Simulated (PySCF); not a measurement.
**C$_{8}$H$_{11}$ (charge +1): density, localisation and related maps**

Input file:

```
{"job": {"kind": "sp", "xc": "wB97X", "basis": "ma-def2-SVP", "d3": "d3bj", "grid": 2}, "charge": 1, "multiplicity": 1}
C     -1.665783    -0.262331    -1.761927
C     -1.290428    -0.149942    -0.460949
C     -2.286398    -0.168283     0.660248
C      0.107902    -0.004517    -0.147883
C      1.203171     0.029198    -1.046610
C      2.363786     0.180780    -0.333733
C      2.122482     0.260559     1.118094
C      0.609227     0.136643     1.242971
H     -0.949994    -0.248371    -2.586318
H     -2.719795    -0.371251    -2.032402
H     -3.307306    -0.294921     0.279759
H     -2.084149    -0.992426     1.361883
H     -2.256215     0.769284     1.237164
H      1.146969    -0.052275    -2.131510
H      3.359819     0.235878    -0.783033
H      2.677862    -0.533866     1.650285
H      2.526805     1.203406     1.530630
H      0.286103    -0.727118     1.852114
H      0.134089     1.007656     1.730109
```

Run with:

```sh
OMP_NUM_THREADS=1 python redox_run.py task.json out
```

Geometry: PBE0-D3(BJ)/def2-SVP.

Level of theory: PySCF 2.14.0, density-fitted response routines, DFT single point, gas phase, functional wB97X.

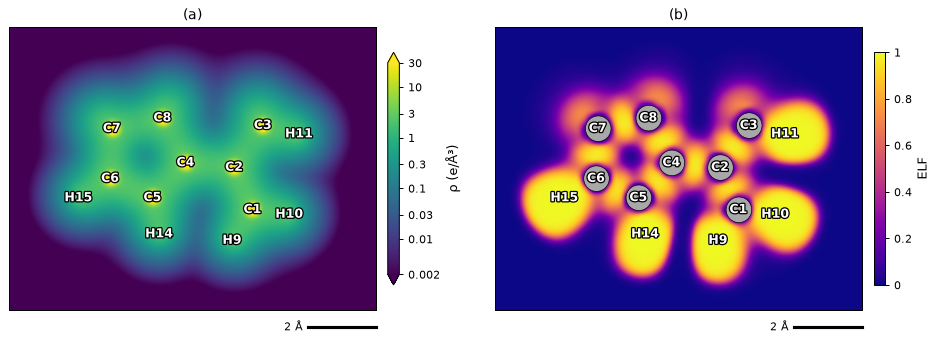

Figure 1. (a) electron density; (b) ELF on the plane of atoms H9, C1 and H10. Grey discs cover the atomic cores in the ELF map.

### What do the fields say about this system?

- The section cuts through C and H sites.
- C–C (1.36 Å): ρ is about 2.2 e/Å³ halfway; the ELF peaks at about 0.95 between the atoms: localised, covalent bonding.
- C–H (1.09 Å): ρ at the midpoint is about 2 e/Å³; the ELF climbs to about 1 towards the hydrogen, as it does in any bond to H (a covalent bond by its length).
- C–C (1.42 Å): the density is about 2 e/Å³ at the midpoint; the ELF peaks at about 0.95 between the atoms; a covalent bond.
- C–C (1.47 Å): ρ at the midpoint is about 1.8 e/Å³; the ELF peaks at about 0.95 between the atoms; a covalent bond.
- C–C (1.52 Å): ρ is about 1.7 e/Å³ halfway; the ELF peaks at about 0.95 between the atoms; a covalent bond.

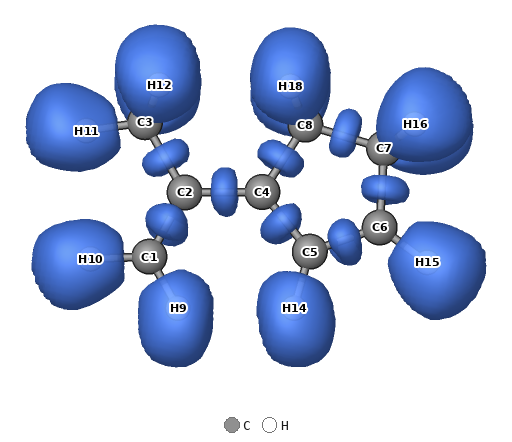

Figure 2. Isosurface of the electron localisation function at 0.8 (blue), seen across its widest extent. Only the valence region is drawn (cores and ρ < 0.01 e/Å³ removed).

### Describe the localisation domains.

The surface consists of eight regions between bonded C–C atoms (shared pairs) and eleven regions around hydrogen nuclei.

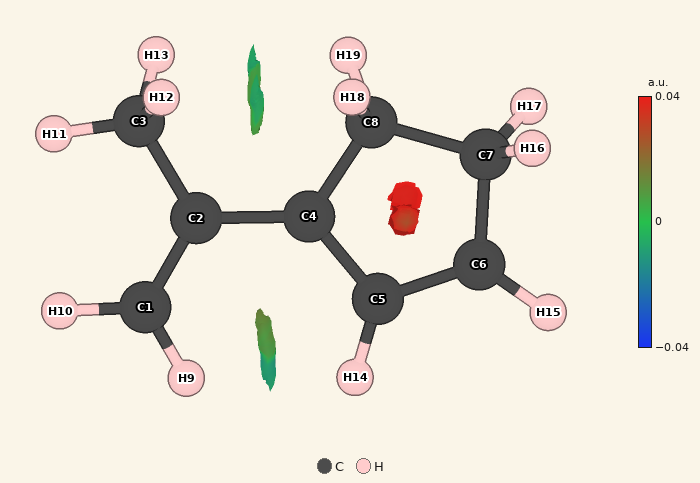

Figure 3. Non-covalent interaction (NCI) plot: the surface where the reduced density gradient is 0.6, for densities under 0.05 a.u., coloured by sign(λ₂)ρ; seen at a tilt.

### Identify the weak interactions.

Between C3 and H12 on one side and C8 and H18 on the other: a weak contact, attractive (blue-green) on one side and crowded (olive to red) on the other; near H9, H14 and C5: mostly steric crowding (olive to red); inside the ring or cage of C4, C5, C6, C7 and C8: steric crowding (red) (×2).

Time and hardware: the PySCF run behind this (19 atoms in its input) took 21 s of wall time on one thread of Arm Neoverse V1, with a peak memory of 0.96 GiB. The host was shared with other jobs.
